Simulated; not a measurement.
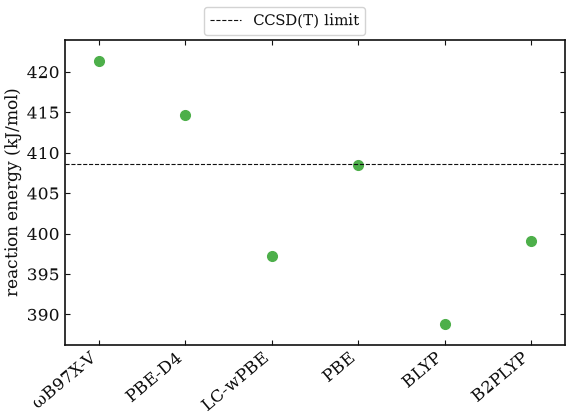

Electronic reaction energy of C₂H₅F₂NO (CNC(O)(F)F) → CH₂ ([CH2]) [triplet] + CH₃F₂NO (NC(O)(F)F) (SMILES in brackets) at several levels (functionals in def2-TZVPP unless a basis is named), isolated molecules at PBE0-D4 triple-zeta geometries, minima by their frequencies, no zero-point or thermal terms. The line is frozen-core CCSD(T) at the basis limit (MP2 extrapolated from triple and quadruple zeta, plus CCSD(T) less MP2 in a smaller set). B2PLYP holds a correlation term that converges slowly with the basis, so part of the distance to the limit is basis error. No dispersion term is added to LC-wPBE, PBE, BLYP and B2PLYP. The limit lies 10.6 kJ/mol from CCSD(T)/def2-TZVPP, so the line itself is uncertain by a part of that.

**Which level comes closest to the line (CCSD(T) limit), and which misses most?**

Closest PBE (408.4 kJ/mol), against 408.6 kJ/mol; farthest BLYP (388.8 kJ/mol).

**What do zero-point energy and temperature add?**

Zero-point change −30.0 kJ/mol; at 298.15 K and 1 bar the CCSD(T) limit plus thermal terms gives an enthalpy of reaction of 385.5 and a free energy of 335.1 kJ/mol (harmonic PBE0-D4 modes, ideal gas).

Caveats: one conformer of each flexible molecule; other spin states of the triplet species weren't compared here.
